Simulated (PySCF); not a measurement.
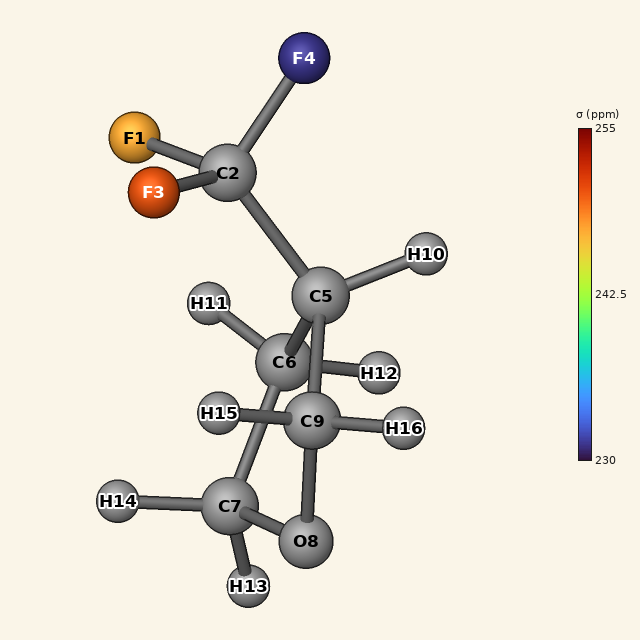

Atoms are coloured by their isotropic NMR shieldings (F only, the others grey). Geometry: an image of a reaction path computed with GFN2-xTB, not a minimum. Method: GIAO PBE0/pcSseg-1 NMR shielding, non-relativistic, gas phase (PySCF 2.14.0).

List the isotropic NMR shieldings of the F atoms.

```json
{"atom": "F1", "σ (ppm)": "247.2"}
{"atom": "F3", "σ (ppm)": "250.1"}
{"atom": "F4", "σ (ppm)": "231.4"}
```

Cost: the PBE0/pcSseg-1 NMR shielding run behind this (16 atoms in its input) needed 69 s (wall time) on one thread of Intel Xeon at 2.5 GHz, with a peak memory of 0.86 GiB. The host was shared with other jobs, which can slow a run.
